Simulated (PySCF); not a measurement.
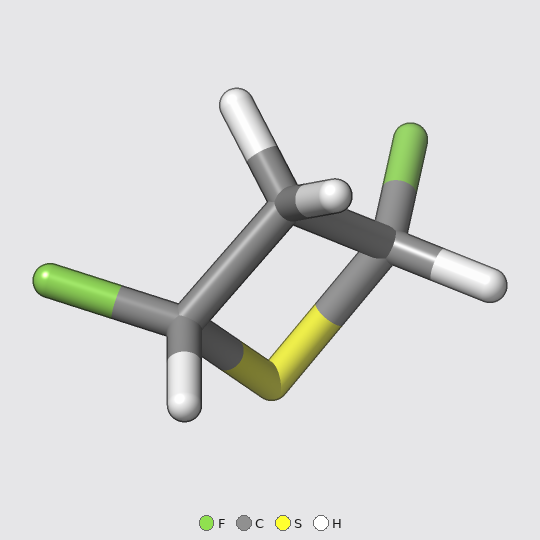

The computed structure is the end point of a PBE0-D3(BJ)/def2-SVP optimisation. No frequency run is at hand to confirm it as a minimum.

What is the molecular formula?

C3H4F2S, 10 atoms: 3 carbon, 4 hydrogen, 2 fluorine and 1 sulfur.

How many atoms are distinct by symmetry?

7: 2 F, 2 C, 1 C, 1 S, 2 H, 1 H, 1 H.

Name some functional groups or characteristic bonds that it holds.

Among them: thioether, C–F bond.

Run time: the PBE0-D3(BJ)/def2-SVP geometry optimisation behind this (10 atoms in its input) took 16 s of wall time on one thread (processor not recorded).
